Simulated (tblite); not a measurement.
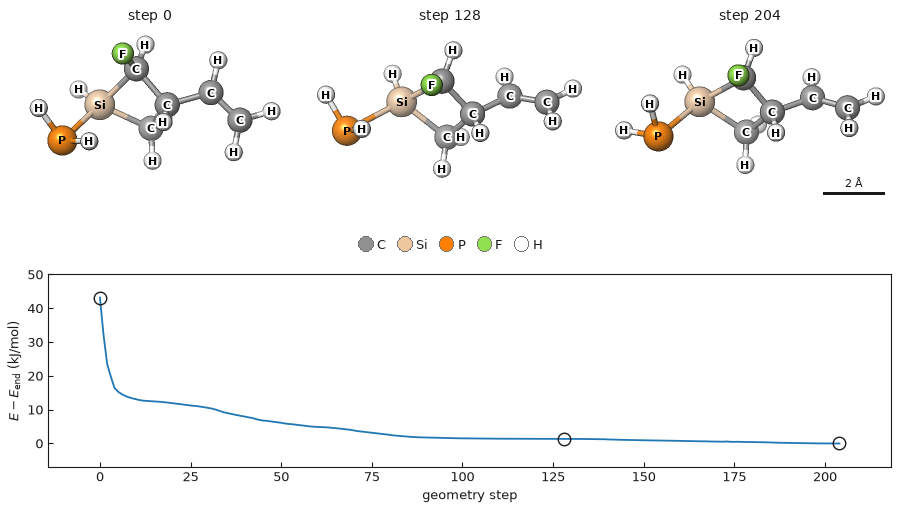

Frames of a relaxation of C5H10FPSi, marked on the history of the run. Style: ball-and-stick. Shown face on.

Computed with GFN2-xTB geometry optimisation, gas phase in tblite. 

> Describe the path.

The largest move after the best rigid fit is that of an H atom, 1.80 Å. By element the largest moves are H 1.80 Å, F 1.06 Å, C 0.55 Å, P 0.28 Å, Si 0.24 Å. Some distances before and after: P–Si 2.191 → 2.236 Å, C–Si 1.891 → 1.933 Å, H–P 1.428 → 1.387 Å, C–C 1.575 → 1.548 Å. Bond angles that change, for instance: Si–C–H 110.4° → 117.5°, F–C–H 111.8° → 105.7°, P–Si–H 115.2° → 119.7°. Among other motions, torsion angles change about P–Si by about 85°, C–C by about 60°. After 204 geometry steps the energy has fallen by 43.2 kJ/mol. From step 0 to 128: an H atom moves most (1.50 Å), energy −41.8 kJ/mol. From step 128 to 204: an H atom moves most (1.21 Å), energy −1.36 kJ/mol.

```
step  E − E(0), kJ/mol
   0              0.00
   1            -11.09
   2            -19.68
   3            -23.35
   4            -26.69
   5            -27.83
   6            -28.55
   7            -29.10
   8            -29.50
   9            -29.82
  10            -30.09
  20            -31.25
  30            -32.65
  41            -35.43
  51            -37.23
  61            -38.30
  71            -39.48
  81            -40.77
  92            -41.44
 102            -41.68
 112            -41.75
 122            -41.78
 133            -41.82
 143            -42.05
 153            -42.27
 163            -42.46
 173            -42.57
 184            -42.81
 194            -43.08
 204            -43.16
```

The GFN2-xTB geometry optimisation behind this (18 atoms in its input) needed 1.8 s on one thread of Arm Neoverse V1, with a peak memory of 0.18 GiB. The host was shared with other jobs.
